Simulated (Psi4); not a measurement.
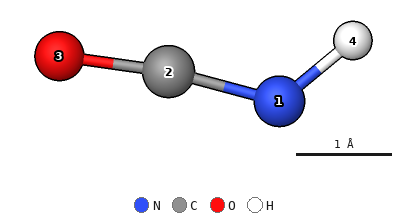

Figure 1. The input geometry (ball-and-stick view, seen on its broad side; atoms are numbered from 1 in the order of the input). Bond lengths as drawn: C–N 1.21 Å, C–O 1.16 Å and H–N 1.00 Å.

Run report: CHNO, property calculation

The run: property calculation of CHNO, SMILES N=C=O. Method and program: HF/may-cc-pVTZ, RHF, sfX2C (Psi4 1.11).

The geometry comes from this level: PBE0-D4/def2-TZVP.

**The input (chno.dat)**
```
memory 1600 mb

molecule system {
  N      0.505000    -0.390800    -0.422600
  C     -0.462300     0.160800     0.046400
  O     -1.461800     0.645200     0.383400
  H      1.419000    -0.415200    -0.007200
  symmetry c1
}

set basis may-cc-pVTZ
set reference rhf
set scf_type pk
set relativistic x2c

result, w = energy('scf', return_wfn=True)
oeprop(w, 'NO_OCCUPATIONS', 'QUADRUPOLE', 'WIBERG_LOWDIN_INDICES', 'DIPOLE', 'LOWDIN_CHARGES')
```

Command:
```bash
psi4 chno.dat chno.out -n 1
```

**Log**
```
Psi4 1.11 release

Relativistic analytic gradients are not implemented yet, re-routing to finite differences.

   => Loading Basis Set <=

    Name: MAY-CC-PVTZ
    Role: ORBITAL
    Keyword: BASIS

         ---------------------------------------------------------
                                   SCF
                              RHF Reference
                        1 Threads,   1525 MiB Core
         ---------------------------------------------------------

  ==> Geometry <==

    Molecular point group: c1
    Full point group: C1

    Geometry (in Angstrom), charge = 0, multiplicity = 1:

       Center              X                  Y                   Z               Mass
    ------------   -----------------  -----------------  -----------------  -----------------
         N            0.979989504005    -0.538656024515    -0.440371896068    14.003074004430
         C            0.012689504005     0.012943975485     0.028628103932    12.000000000000
         O           -0.986810495995     0.497343975485     0.365628103932    15.994914619570
         H            1.893989504005    -0.563056024515    -0.024971896068     1.007825032230

  Running in c1 symmetry.

  Rotational constants: A =     29.59982  B =      0.37232  C =      0.36770 [cm^-1]
  Rotational constants: A = 887380.23329  B =  11161.96235  C =  11023.30510 [MHz]
  Nuclear repulsion =   59.480594069378860

  Charge       = 0
  Multiplicity = 1
  Electrons    = 22
  Nalpha       = 11
  Nbeta        = 11

  ==> Algorithm <==

  SCF Algorithm Type is PK.
  DIIS enabled.
  MOM disabled.
  Fractional occupation disabled.
  Guess Type is SAD.
  Energy threshold   = 1.00e-06
  Density threshold  = 1.00e-06
  Integral threshold = 1.00e-12

  ==> Primary Basis <==

  Basis Set: MAY-CC-PVTZ
    Blend: MAY-CC-PVTZ
    Number of shells: 42
    Number of basis functions: 116
    Number of Cartesian functions: 132
    Spherical Harmonics?: true
    Max angular momentum: 3

   => Loading Basis Set <=

    Name: (MAY-CC-PVTZ AUX)
    Role: DECON
    Keyword: BASIS_RELATIVISTIC

  ==> Integral Setup <==

  Using in-core PK algorithm.
   Calculation information:
      Number of atoms:                   4
      Number of AO shells:              42
      Number of primitives:             92
      Number of atomic orbitals:       132
      Number of basis functions:       116

      Integral cutoff                 1.00e-12
      Number of threads:                 1

  Performing in-core PK
  Using 46056582 doubles for integral storage.
  We computed 405118 shell quartets total.
  Whereas there are 408156 unique shell quartets.

  ==> DiskJK: Disk-Based J/K Matrices <==

    J tasked:                  Yes
    K tasked:                  Yes
    wK tasked:                  No
    Memory [MiB]:             1144
    Schwarz Cutoff:          1E-12

 OEINTS: Using relativistic (X2C) overlap, kinetic, and potential integrals.
         ------------------------------------------------------------
         Spin-Free X2C Integrals at the One-Electron Level (SFX2C-1e)
         ------------------------------------------------------------

  ==> X2C Options <==

    Computational Basis: MAY-CC-PVTZ
    X2C Basis: (MAY-CC-PVTZ AUX)
    The X2C Hamiltonian will be computed in the X2C Basis

    Comparing only 116 out of 154 elements of H_Dirac

    The 1-norm of |H_X2C - H_Dirac| is: 22.549021455339

    WARNING: The X2C and Dirac Hamiltonians have substatially different eigenvalues!
             This is probably caused by the recontraction of the basis set.

  Minimum eigenvalue in the overlap matrix is 3.4749933430E-04.
  Reciprocal condition number of the overlap matrix is 4.9768798516E-05.
    Using symmetric orthogonalization.

  ==> Pre-Iterations <==

  SCF Guess: Superposition of Atomic Densities via on-the-fly atomic UHF (no occupation information).

   -------------------------
    Irrep   Nso     Nmo
   -------------------------
     A        116     116
   -------------------------
    Total     116     116
   -------------------------

  ==> Iterations <==

                        Total Energy        Delta E     RMS |[F,P]|

   @RHF iter SAD:  -167.05760209119217   -1.67058e+02   0.00000e+00
   @RHF iter   1:  -167.83664509250298   -7.79043e-01   4.18740e-03 ADIIS/DIIS
   @RHF iter   2:  -167.89057169583938   -5.39266e-02   2.62464e-03 ADIIS/DIIS
   @RHF iter   3:  -167.92144356337496   -3.08719e-02   3.02285e-04 ADIIS/DIIS
   @RHF iter   4:  -167.92211749545297   -6.73932e-04   1.07777e-04 ADIIS/DIIS
   @RHF iter   5:  -167.92225102918121   -1.33534e-04   5.08056e-05 DIIS
   @RHF iter   6:  -167.92228311236715   -3.20832e-05   2.18959e-05 DIIS
   @RHF iter   7:  -167.92229637097546   -1.32586e-05   8.22118e-06 DIIS
   @RHF iter   8:  -167.92229866028657   -2.28931e-06   2.78086e-06 DIIS
   @RHF iter   9:  -167.92229891150788   -2.51221e-07   5.23486e-07 DIIS
  Energy and wave function converged.

  ==> Post-Iterations <==

    Orbital Energies [Eh]
    ---------------------

    Doubly Occupied:

       1A    -20.638404     2A    -15.600799     3A    -11.417025
       4A     -1.482612     5A     -1.267705     6A     -0.816896
       7A     -0.734480     8A     -0.660837     9A     -0.649998
      10A     -0.487052    11A     -0.454718

    Virtual:

      12A      0.048141    13A      0.075735    14A      0.078921
      15A      0.079880    16A      0.137439    17A      0.152434
      18A      0.162562    19A      0.174753    20A      0.221822
      21A      0.225418    22A      0.242210    23A      0.258808
      24A      0.266426    25A      0.289788    26A      0.318817
      27A      0.470352    28A      0.545073    29A      0.567286
      30A      0.591172    31A      0.659267    32A      0.732631
      33A      0.733519    34A      0.762976    35A      0.778884
      36A      0.784587    37A      0.854065    38A      0.954674
      39A      0.960222    40A      0.986120    41A      1.018455
      42A      1.020446    43A      1.158133    44A      1.202655
      45A      1.306852    46A      1.389563    47A      1.499308
      48A      1.555181    49A      1.720041    50A      1.744547
      51A      1.815890    52A      1.852324    53A      1.913624
      54A      1.980383    55A      2.172422    56A      2.348824
      57A      2.379725    58A      2.381678    59A      2.453425
      60A      2.463418    61A      2.670387    62A      2.804467
      63A      2.860817    64A      2.866689    65A      2.907271
      66A      3.117387    67A      3.169084    68A      3.185716
      69A      3.204819    70A      3.219111    71A      3.382637
      72A      3.438268    73A      3.458024    74A      3.656927
      75A      3.672838    76A      3.749192    77A      3.811493
      78A      3.844827    79A      3.957043    80A      3.984750
      81A      4.185156    82A      4.186904    83A      4.373067
      84A      4.459470    85A      4.484007    86A      4.538845
      87A      4.741962    88A      4.818921    89A      4.970795
      90A      5.019999    91A      5.131087    92A      5.198292
      93A      5.377817    94A      5.477729    95A      5.556568
      96A      5.557346    97A      5.742770    98A      5.906444
      99A      5.930040   100A      5.980760   101A      6.029634
     102A      6.239128   103A      6.313796   104A      6.610738
     105A      6.788977   106A      6.799303   107A      6.834434
     108A      7.047634   109A      7.319557   110A      7.360316
     111A      7.565307   112A      7.582558   113A      7.700089
     114A      8.793758   115A     14.754336   116A     15.971820

    Final Occupation by Irrep:
              A
    DOCC [    11 ]
    NA   [    11 ]
    NB   [    11 ]

  @RHF Final Energy:  -167.92229891150788

   => Energetics <=

    Nuclear Repulsion Energy =             59.4805940693788600
    One-Electron Energy =                -346.3847466404333773
    Two-Electron Energy =                 118.9818536595466156
    Total Energy =                       -167.9222989115078803

Computation Completed

Properties will be evaluated at   0.000000,   0.000000,   0.000000 [a0]

Properties computed using the SCF density matrix

 Multipole Moments:

 ------------------------------------------------------------------------------------
     Multipole            Electronic (a.u.)      Nuclear  (a.u.)        Total (a.u.)
 ------------------------------------------------------------------------------------

 L = 1.  Multiply by 2.5417464519 to convert [e a0] to [Debye]
 Dipole X            :         -0.9092310            1.7679693            0.8587384
 Dipole Y            :          0.4430345           -0.5238936           -0.0808590
 Dipole Z            :          0.3103828           -0.0203745            0.2900083
 Magnitude           :                                                    0.9099861

 ------------------------------------------------------------------------------------

	total time  =          3 seconds =       0.05 minutes

Properties will be evaluated at   0.000000,   0.000000,   0.000000 [a0]
OEProp: No title given, name of density matrix used for the following properties is 'SCF density'

 Multipole Moments:

 ------------------------------------------------------------------------------------
     Multipole            Electronic (a.u.)      Nuclear  (a.u.)        Total (a.u.)
 ------------------------------------------------------------------------------------

 L = 1.  Multiply by 2.5417464519 to convert [e a0] to [Debye]
 Dipole X            :         -0.9092310            1.7679693            0.8587384
 Dipole Y            :          0.4430345           -0.5238936           -0.0808590
 Dipole Z            :          0.3103828           -0.0203745            0.2900083
 Magnitude           :                                                    0.9099861

 L = 2.  Multiply by 1.3450342976 to convert [e a0^2] to [Debye ang]
 Quadrupole XX       :        -75.5214194           64.6404802          -10.8809392
 Quadrupole XY       :         31.5153290          -31.0213098            0.4940192
 Quadrupole XZ       :         22.9310715          -21.2566952            1.6743763
 Quadrupole YY       :        -28.5897756           15.4552036          -13.1345720
 Quadrupole YZ       :        -11.9982915           11.1827547           -0.8155368
 Quadrupole ZZ       :        -21.7776543            8.6866300          -13.0910243
 Traceless XX        :        -33.5584696           35.0463756            1.4879060
 Traceless YY        :         13.3731742          -14.1389010           -0.7657268
 Traceless ZZ        :         20.1852955          -20.9074746           -0.7221792

 ------------------------------------------------------------------------------------
  Lowdin Charges: (a.u.)
   Center  Symbol    Alpha    Beta     Spin     Total
       1     N     3.41293  3.41293  0.00000  0.17415
       2     C     3.14227  3.14227  0.00000 -0.28454
       3     O     3.92378  3.92378  0.00000  0.15245
       4     H     0.52102  0.52102  0.00000 -0.04205

  Total alpha = 11.00000, Total beta = 11.00000, Total charge =  0.00000

  Wiberg Bond Indices using Orthogonal Lowdin Orbitals:

  Irrep: 1 Size: 4 x 4

                 1                   2                   3                   4

    1     0.00000000000000     2.54106893483636     0.28351183483583     1.13737749193184
    2     2.54106893483636     0.00000000000000     2.92292704285323     0.27858735838491
    3     0.28351183483583     2.92292704285323     0.00000000000000     0.03226261974763
    4     1.13737749193184     0.27858735838491     0.03226261974763     0.00000000000000

  Atomic Valences:

 #  #
 Irrep: 1
      1:    3.961958261604031
      2:    5.742583336074502
      3:    3.238701497436688
      4:    1.448227470064390

  Natural Orbital Occupations:

  Total Occupations:
  HONO-2 :    9  A    2.000
  HONO-1 :   10  A    2.000
  HONO-0 :   11  A    2.000
  LUNO+0 :   12  A    0.000
  LUNO+1 :   13  A    0.000
  LUNO+2 :   14  A    0.000
  LUNO+3 :   15  A    0.000

    Psi4 run time: 0:00:02.71
```

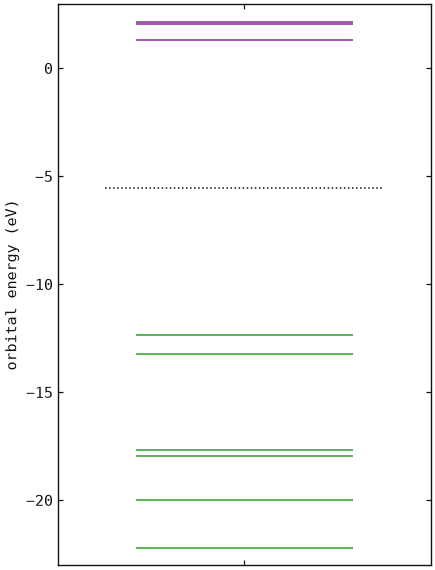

Figure 2. Orbital energies near the frontier; the dotted line parts filled from empty levels, and levels within 0.02 eV of each other stand side by side. Highest filled −12.37 eV, lowest empty 1.31 eV, 13.68 eV apart.

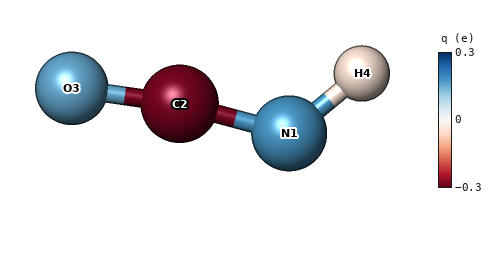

Figure 3. Löwdin charges, as the colour of each atom (ball-and-stick view, seen on its broad side; atoms are numbered from 1 in the order of the input). By element: N +0.17, C −0.28, O +0.15 and H −0.04 e.

**Key numbers**

```csv
quantity,value
outcome,converged
total energy,−167.922299 hartree
basis functions,116
HOMO,−12.37 eV
LUMO,1.31 eV
dipole moment,2.31 D
hardware,"1 thread of Intel Xeon (Granite Rapids), 16 GiB of memory available, shared host"
wall time,3.6 s
peak memory,0.56 GiB
```
